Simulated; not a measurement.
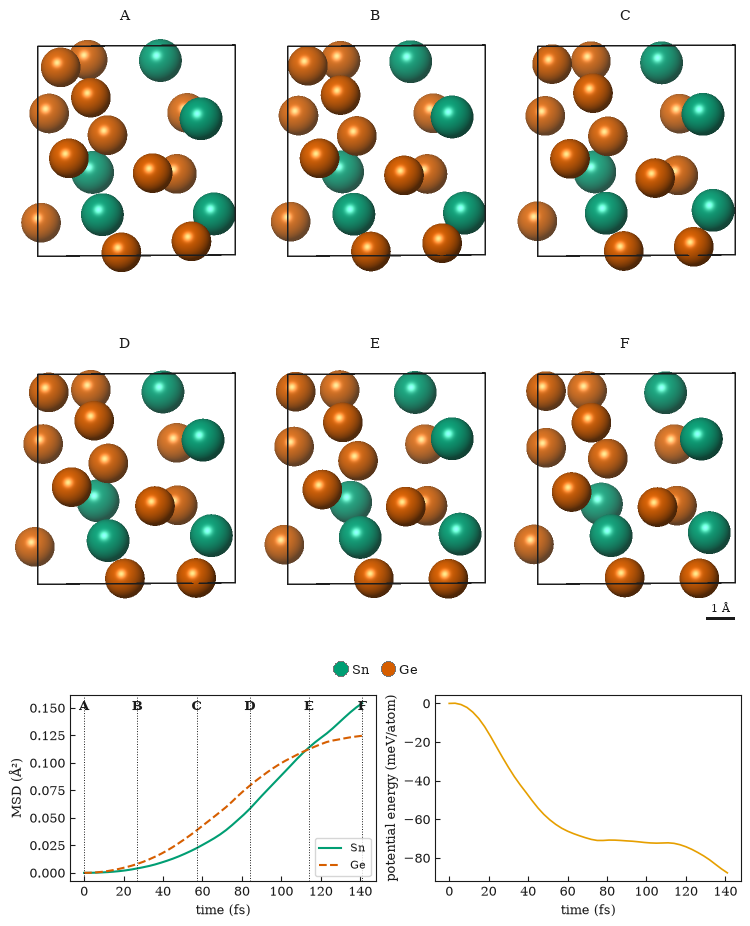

Molecular dynamics of an amorphous cell of composition Sn$_{5}$Ge$_{12}$ (17 atoms in the cell), 141 fs long. It starts from the last geometry of an earlier run, with fresh velocities. Frames (A at 0 fs, B at 27 fs, C at 57 fs, D at 84 fs, E at 114 fs, F at 141 fs) and the history of the run. A spheres-only model of the simulation cell, seen along the b axis.

These are results of an electronic-structure code, DFT PBE, scalar-relativistic, plane waves, PAW, not measurements. Run with plane-wave cutoff 420 eV; k-point mesh 1 × 1 × 1; Fermi-Dirac smearing 0.05 eV; volume 0.96 times that of the reference cell; set temperature 300 K; time step 3 fs.

Describe the run.

Root-mean-square distances from the starting positions over the second half, with the common drift of all atoms taken out: Ge 0.32 Å, Sn 0.31 Å. The run lasts only 141 fs, too short to tell vibration from diffusion. Over the second half the temperature averages 511 K (spread ±63 K). That is above the set 300 K, because the structure releases potential energy faster than the thermostat removes it. The potential energy still changes at the end, so equilibrium isn't shown. The potential energy in the second half lies on average 74.5 meV per atom below the first frame. The mean pressure there is 1.1 GPa.

Limits of the set-up: the periodic images lie only 7.1 Å apart, so the values are limited by the cell's size.

Run time: the PBE dynamics run behind this (17 atoms in its input) took 2 min (wall time) on 2 threads of Arm Neoverse V2, with a peak memory of 0.63 GiB. The command was `dft run input.yaml --threads 2 --pin off --max-ram 5120MiB --backend cpu --events-out ev --progress --plain --runs-dir out`. The host was shared, so the time is rough. The program was a development build.
